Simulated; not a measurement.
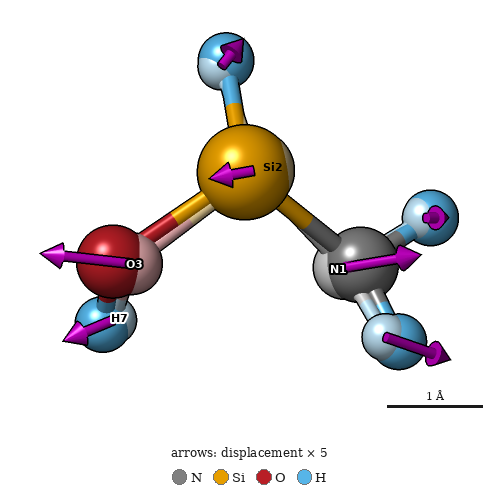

A relaxation of SiNH₄O (multiplicity 2) (coarse preliminary run). The starting structure is drawn faded, the final one solid; purple arrows show the displacements, magnified 5 times. The two geometries are superimposed by the best rigid fit.

A ball-and-stick model, seen at a tilt.

The start comes from a force field.

All numbers below come from UKS PBE-D4/def2-SVP. (force threshold 0.03 eV/Å; at most 200 steps)

### What happened in the run?

After 5 accepted moves (7 points after the start) the energy has fallen by 0.618 eV. Largest force component: 3.2 eV/Å at the start, 0.021 eV/Å at the end. The line search rejected the trial steps at points 4, 6 of the run, counted from 0. The largest move after the best rigid fit is that of the O atom, 0.20 Å. Largest moves by element: O 0.20 Å, N 0.18 Å, H 0.18 Å, Si 0.10 Å. Some distances before and after: N–Si 1.651 → 1.756 Å, H–Si 1.459 → 1.523 Å, O–Si 1.630 → 1.689 Å, H–N 1.076 → 1.025 Å. Bond angles that change, for instance: Si–N–H 108.9° → 119.5°, N–Si–O 98.1° → 108.3°, Si–N–H 110.5° → 117.4°.

Cost: the run behind this (7 atoms in its input) needed 8.5 s (wall time) on 2 threads (processor not recorded). The program was a development build.
